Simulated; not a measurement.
# C₃H₅FSi: geometry optimisation

Aim: relax C₃H₅FSi at this level.

Computed with an electronic-structure code. Level: RKS SPW92 (LDA)/def2-SVP.

## (1) The system as given

SMILES `F[SiH]1C=CC1`, 10 atoms, charge 0, spin multiplicity 1.

Atoms are counted from 1 here; the program's logs count them from 0.

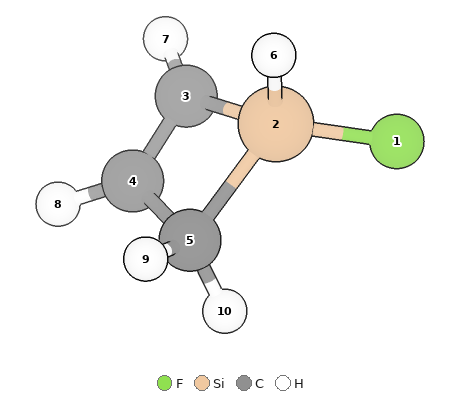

As it starts; fluorine green, silicon light orange, carbon grey, hydrogen white; atoms are numbered from 1 in the order of the file.

As a file:

```
F    -2.40848    0.10309    0.81510
Si   -0.78002    0.33227    0.80420
C     0.35250   -1.12821    0.60793
C     0.86462   -0.55473   -0.51883
C     0.05463    0.68914   -0.87340
H    -0.50566    1.28092    1.93675
H     0.70641   -2.04279    1.10486
H     1.74659   -0.90233   -1.09444
H     0.64474    1.61925   -1.01367
H    -0.59222    0.55200   -1.76549
```

## (2) Relaxation

input.yaml reads:

```yaml
crystal:
  periodic: [false, false, false]
  atoms:
    - { symbol: F, position_ang: [-2.408482, 0.10309, 0.815095] }
    - { symbol: Si, position_ang: [-0.780025, 0.332266, 0.804198] }
    - { symbol: C, position_ang: [0.352495, -1.128211, 0.607926] }
    - { symbol: C, position_ang: [0.864616, -0.554734, -0.518827] }
    - { symbol: C, position_ang: [0.054634, 0.689141, -0.873401] }
    - { symbol: H, position_ang: [-0.505657, 1.280919, 1.936748] }
    - { symbol: H, position_ang: [0.70641, -2.042788, 1.10486] }
    - { symbol: H, position_ang: [1.74659, -0.902333, -1.094438] }
    - { symbol: H, position_ang: [0.644736, 1.619253, -1.013674] }
    - { symbol: H, position_ang: [-0.592218, 0.551996, -1.765487] }
basis:
  gaussian: { orbitals: def2-SVP }
hamiltonian:
  xc: lda
output:
  forces: true
relax:
  f_tol: 0.003
  max_steps: 120
```

The run is started by

```
dft run input.yaml --threads 1 --pin off --max-ram 2560MiB --backend cpu --events-out ev --progress --plain --runs-dir out
```

The program printed, shortened:

```text
Warning: RAYON_NUM_THREADS=1 ignored (pool sized by the plan → 1); use --threads N
[...]
Functional definition: SPW92
[...]
1108 factors; their error is unknown
[...]
mean field -13701.76984232 eV, -503.5307543122 hartree, gradient 6.7e-5 eV, S^2 0.000000; 0 other end points of the search recorded, 0 dependent functions left out
[...]
reference -13701.76987320 eV, -503.5307554470 hartree; 23, 23 occupied and 76, 76 virtual orbitals, 1108 factors
relax step   1: F+E_penalty+E_count = -13701.76984232 eV  Δ(F+E_penalty+E_count) = +0.000e0 eV  max|allowed force component| = 5.712e-1 eV/Å  Δτ_max = 0.0000 Å  (28 SCF iters, accepted)
[...]
relax step   3: F+E_penalty+E_count = -13701.78755349 eV  Δ(F+E_penalty+E_count) = -4.184e-3 eV  max|allowed force component| = 5.764e-2 eV/Å  Δτ_max = 0.0138 Å  (32 SCF iters, accepted)
[...]
relax step   5: F+E_penalty+E_count = -13701.78795703 eV  Δ(F+E_penalty+E_count) = -1.535e-4 eV  max|allowed force component| = 1.171e-2 eV/Å  Δτ_max = 0.0026 Å  (33 SCF iters, accepted)
[...]
relax step   7: F+E_penalty+E_count = -13701.78810994 eV  Δ(F+E_penalty+E_count) = -7.907e-5 eV  max|allowed force component| = 9.321e-3 eV/Å  Δτ_max = 0.0101 Å  (32 SCF iters, accepted)
[...]
relax step   9: F+E_penalty+E_count = -13701.78813300 eV  Δ(F+E_penalty+E_count) = -1.705e-5 eV  max|allowed force component| = 4.106e-3 eV/Å  Δτ_max = 0.0024 Å  (22 SCF iters, accepted)
[...]
relax step  10: F+E_penalty+E_count = -13701.78813422 eV  Δ(F+E_penalty+E_count) = -1.220e-6 eV  max|allowed force component| = 2.182e-3 eV/Å  Δτ_max = 0.0007 Å  (19 SCF iters, accepted)
1108 factors; their error is unknown
[...]
mean field -13701.78813422 eV, -503.5314265270 hartree, gradient 7.1e-5 eV, S^2 0.000000; 1 other end points of the search recorded, 0 dependent functions left out
[...]
reference -13701.78816497 eV, -503.5314276570 hartree; 23, 23 occupied and 76, 76 virtual orbitals, 1108 factors
Total energy: -13701.78816497 eV, -503.5314276570 hartree
Atom 0 at    -2.389477     0.122870     0.810694 Å, force     0.000219     0.000146     0.000098 eV/Å
Atom 1 at    -0.775539     0.324009     0.791775 Å, force     0.000356    -0.000415    -0.000014 eV/Å
Atom 2 at     0.335920    -1.131294     0.597445 Å, force    -0.000290     0.001142    -0.002182 eV/Å
Atom 3 at     0.858819    -0.540138    -0.506185 Å, force     0.000278    -0.000156     0.001521 eV/Å
Atom 4 at     0.051112     0.681677    -0.867800 Å, force    -0.000332    -0.000871     0.000088 eV/Å
Atom 5 at    -0.478670     1.267032     1.925763 Å, force    -0.000203     0.000234    -0.000198 eV/Å
Atom 6 at     0.691714    -2.049688     1.090551 Å, force     0.000095     0.000048     0.000196 eV/Å
Atom 7 at     1.762824    -0.871411    -1.062519 Å, force    -0.000201    -0.000009    -0.000169 eV/Å
Atom 8 at     0.628812     1.619352    -1.021994 Å, force     0.000207    -0.000062     0.000392 eV/Å
Atom 9 at    -0.602416     0.526191    -1.754730 Å, force    -0.000129    -0.000058     0.000267 eV/Å
Dipole moment:     0.351438     0.007742    -0.142488 e Å
```

It took 23 s on 1 thread of Arm Neoverse V1, shared host; peak memory 0.12 GiB.

Energy and force along the way:

```csv
step,energy from step 1 (eV),largest force component (eV/Å)
1,0.0000,0.5712
2,-0.0135,0.3241
3,-0.0177,0.0576
4,-0.0180,0.0343
5,-0.0181,0.0117
6,-0.0182,0.0092
7,-0.0183,0.0093
8,-0.0183,0.0191
9,-0.0183,0.0041
10,-0.0183,0.0022
```

Bond lengths before and after, largest changes first:

```csv
bond,before (Å),after (Å),change (Å)
Si2–C5,1.907,1.888,-0.019
F1–Si2,1.645,1.627,-0.018
C4–C5,1.526,1.509,-0.017
Si2–C3,1.859,1.841,-0.017
C3–C4,1.364,1.357,-0.007
C4–H8,1.109,1.112,+0.003
C5–H10,1.110,1.113,+0.002
C3–H7,1.099,1.101,+0.002
```

## (3) Summary of results

```
             quantity      value
        energy gained  0.0183 eV
root mean square move    0.026 Å
        dipole moment     1.82 D
```

In words: Bond lengths: F1–Si2 1.627 Å, Si2–C3 1.841 Å, Si2–C5 1.888 Å, Si2–H6 1.504 Å, C3–C4 1.357 Å, C3–H7 1.101 Å, C4–C5 1.509 Å, C4–H8 1.112 Å, C5–H9 1.112 Å, C5–H10 1.113 Å. Angles: F1–Si2–C3 120.2°, F1–Si2–C5 117.9°, F1–Si2–H6 105.3°, C3–Si2–C5 78.0°, C3–Si2–H6 117.1°, C5–Si2–H6 117.2°, Si2–C3–C4 88.5°, Si2–C3–H7 143.8°, C4–C3–H7 127.1°, C3–C4–C5 110.0°, C3–C4–H8 126.2°, C5–C4–H8 123.8°, Si2–C5–C4 82.5°, Si2–C5–H9 120.6°, Si2–C5–H10 114.6°, C4–C5–H9 116.0°, C4–C5–H10 113.1°, H9–C5–H10 108.2°. No frequencies were computed here.
